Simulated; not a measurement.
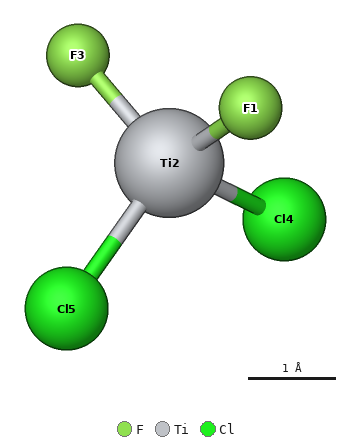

Fig. 1: The input geometry (ball-and-stick view, seen at a tilt; atoms are numbered from 1 in the order of the input). Sticks mark near contacts.

TiCl2F2: energy and gradient calculation

The run: energy and gradient calculation of TiCl2F2, SMILES [F][Ti]([F])([Cl])[Cl]. Method and program: MP2/6-31G**, RHF.

The geometry comes from this level: PBE0-D4/def2-TZVP. Figures and captions count atoms from 1; the log counts them from 0 in places.

The input
```yaml
crystal:
  periodic: [false, false, false]
  atoms:
    - {symbol: F, position_ang: [-0.136700, -0.246700, 1.769300]}
    - {symbol: Ti, position_ang: [0.055200, -0.056400, 0.057100]}
    - {symbol: F, position_ang: [1.386100, -1.030000, -0.477000]}
    - {symbol: Cl, position_ang: [-1.758200, -0.694200, -0.949800]}
    - {symbol: Cl, position_ang: [0.453600, 2.027300, -0.399500]}
basis:
  gaussian:
    orbitals: 6-31G_st__st_-spherical.json
correlation:
  method: mp2
  frozen_orbitals: {Cl: 5, F: 1, Ti: 5}
accuracy: high
output: {forces: true, orbitals: {seedname: orbitals}}
```

Hardware: 1 thread of Intel Xeon @ 2.50GHz (Skylake/Cascade Lake), 189 GiB of memory available, shared host.

Command:
```bash
dft run input.yaml --threads 1 --pin off --max-ram 2610MiB --events-out events.jsonl --progress --plain --runs-dir runs
```

Output
```
Functional definition: HF
  name "HF"
  exchange = exact_x
  correlation = 0
2110 factors; integrals over basis functions are off by at most 3.8e-9 eV
mean field evaluation 1: about -53500.6134 eV, gradient 5.9e1 eV
mean field evaluation 2: about -53500.6902 eV, gradient 5.9e1 eV
mean field evaluation 4: about -53509.0733 eV, gradient 4.7e0 eV
mean field evaluation 8: about -53509.1367 eV, gradient 6.4e-1 eV
mean field evaluation 16: about -53509.1397 eV, gradient 1.7e-7 eV
mean field -53509.13965650 eV, -1966.4246125787 hartree, gradient 1.7e-8 eV, S^2 0.000000; 0 other end points of the search recorded, 0 dependent functions left out
17 core orbitals not correlated: weight in the atoms' cores, before any rotation towards them, 1.000 or more for the frozen orbitals, at most 0.000 for the correlated occupied ones
reference -53509.13965650 eV, -1966.4246125787 hartree; 20, 20 occupied and 61, 61 virtual orbitals, 2110 factors
second order -25.38992806 eV of doubles, -0.00000000 eV of singles
the calculation of the forces begins
Total energy: -53534.52958456 eV, -1967.3576752250 hartree
Atom 0 at    -0.136700    -0.246700     1.769300 Å, force     0.073686     0.040451    -0.495810 eV/Å
Atom 1 at     0.055200    -0.056400     0.057100 Å, force     0.428661    -0.438667     0.445566 eV/Å
Atom 2 at     1.386100    -1.030000    -0.477000 Å, force    -0.380807     0.273822     0.176050 eV/Å
Atom 3 at    -1.758200    -0.694200    -0.949800 Å, force    -0.141094    -0.036730    -0.082902 eV/Å
Atom 4 at     0.453600     2.027300    -0.399500 Å, force     0.019554     0.161125    -0.042904 eV/Å
Dipole moment:     0.041408    -0.042276     0.042739 e Å
```

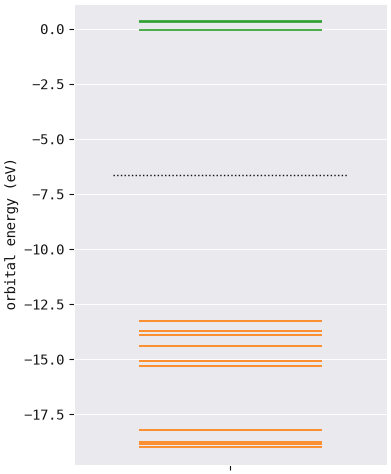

Fig. 2: Orbital energies near the frontier (SCF reference); the dotted line parts filled from empty levels, and levels within 0.02 eV of each other stand side by side. Highest filled −13.26 eV, lowest empty −0.04 eV, 13.22 eV apart.

Key numbers

```csv
quantity,value
outcome,converged
total energy,−1967.357675 hartree
SCF energy,−1966.424613 hartree
MP2 energy,−1967.357675 hartree
correlation energy,−0.933063 hartree
basis functions,98
largest force,0.758 eV/Å
SCF solution under orbital rotations,stable
HOMO of the SCF reference,−13.26 eV
LUMO of the SCF reference,−0.04 eV
wall time,42 s
peak memory,0.39 GiB
```
